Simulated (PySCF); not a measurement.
# C₅H₆BrFSi: what the fields show

```xyz
14

C     3.1857   -1.3282   -0.5994
C     1.9863   -1.2599   -0.5525
Si    0.1413   -1.1775   -0.4901
C    -0.2372    0.6483   -0.1394
C    -0.7594    1.0836    1.2151
C    -1.6429    1.0933    0.0229
F    -2.0283    2.2870   -0.4909
Br   -3.1050   -0.1632   -0.1201
H     4.2361   -1.3832   -0.6372
H    -0.3593   -1.9977    0.6152
H    -0.4312   -1.5443   -1.7862
H     0.3963    1.3712   -0.6415
H    -0.9301    0.3293    1.9692
H    -0.4528    2.0409    1.6127
```

Geometry: GFN2-xTB.

Level of theory: wB97X-D/def2-SVPD, SCF density, gas phase (PySCF).

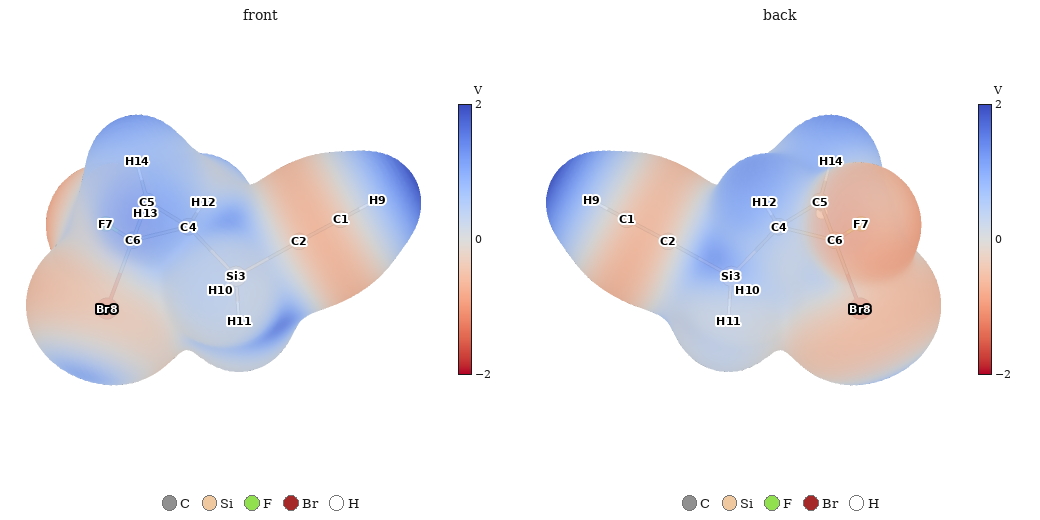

Figure 1. The molecular electrostatic potential painted on the density surface at 0.002 e/bohr³, seen from the front and from behind; the colour scale runs from red (negative) to blue (positive).

Where is the surface potential most negative and most positive?

The most negative region (about −0.8 V) lies over F7, the most positive (about +1.8 V) over H9. Br8 shows a σ-hole: about +0.9 V at the tip opposite its bond, against about −0.3 V on its flanks.

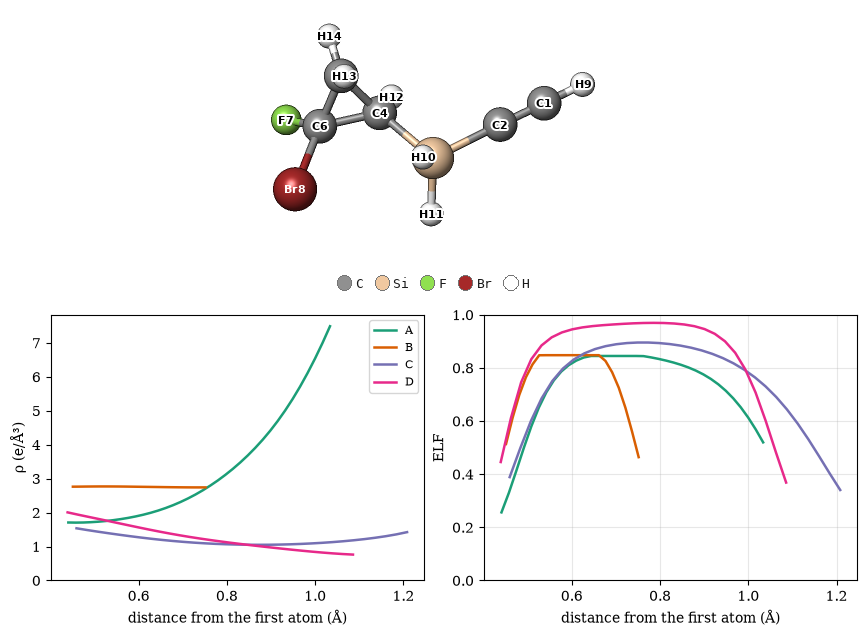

Figure 2. Electron density and electron localisation function along straight lines between neighbouring atoms. The curves leave out the atomic cores. The structure is drawn too.

Which curve belongs to which contact (C–Br, C–C, C–F and C–Si)? The first atom named is at distance zero.

Curve A: C–F (1.36 Å): the density is about 2.2 e/Å³ at the midpoint, with its minimum of 1.7 e/Å³ about 0.5 Å from C; the ELF peaks at about 0.85 between the atoms (a polar covalent bond). Curve B: C–C (1.20 Å): the density is about 2.8 e/Å³ at the midpoint; the ELF peaks at about 0.85 between the atoms: a short, multiple covalent bond. Curve C: C–Br (1.93 Å): ρ is about 1.1 e/Å³ halfway; the ELF peaks at about 0.90 between the atoms; localised, covalent bonding. Curve D: C–Si (1.85 Å): the density is about 0.94 e/Å³ at the midpoint; the ELF peaks at about 0.95 between the atoms, as expected for a covalent bond.

Timing: the TDDFT wB97X-D/def2-SVPD run behind this (14 atoms in its input) took 3.1 min of wall time on one thread of Intel Xeon at 2.5 GHz, with a peak memory of 1 GiB. The host was shared with other jobs, which can slow a run.
